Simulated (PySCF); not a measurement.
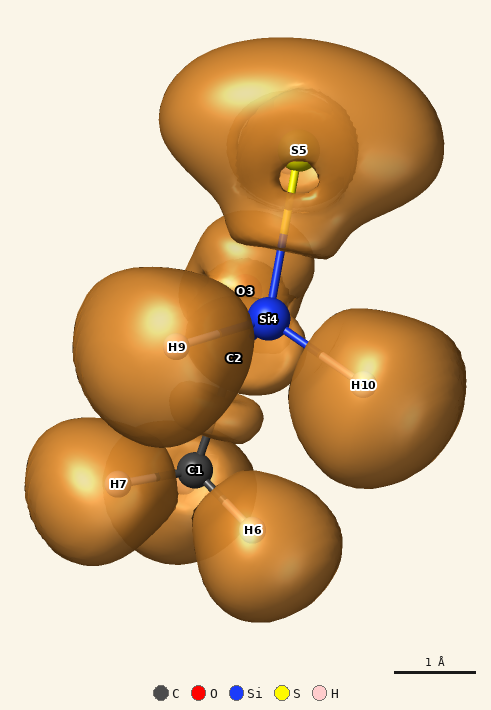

C2H6OSSi (SMILES CC(=O)[SiH2]S). Isosurface of the ELF at 0.75 (orange), seen at an oblique angle. Core shells and regions of very low density are left out.

Geometry: PBE0-D3(BJ)/def2-SVP.

Computed with CAM-B3LYP/def2-SVPD, SCF density, gas phase (PySCF 2.14.0).

```xyz
11

C    -1.6054   -0.2444   -0.2686
C    -0.2548   -0.4405    0.3583
O    -0.0899   -1.1576    1.3205
Si    1.2914    0.4921   -0.3904
S     2.9230   -0.3303    0.6958
H    -1.8494    0.8292   -0.3177
H    -1.5809   -0.6119   -1.3079
H    -2.3749   -0.7842    0.3007
H     1.3683    0.2443   -1.8615
H     1.0879    1.9595   -0.1865
H     1.9994   -0.9916    1.4539
```

Q: Where are the electrons localised?

A: At this value the surface marks out one region between bonded C–C atoms (shared pairs), one region between bonded C–Si atoms (shared pairs), five regions around hydrogen nuclei, one region on O in which the atom's valence shell and bonds are merged and one joined region spread over several atoms (H, S), in which their bonds and any lone pairs are merged.

Values along some short contacts:
C–O (1.21 Å): the ELF peaks at about 0.90 between the atoms; a short, multiple covalent bond. C–C (1.50 Å): the ELF peaks at about 0.95 between the atoms, as expected for a shared electron pair.

Run time: the TDDFT CAM-B3LYP/def2-SVPD run behind this (11 atoms in its input) needed 2.8 min of wall time on one thread of Arm Neoverse N1, with a peak memory of 0.77 GiB. The host was shared with other jobs, which can slow a run.
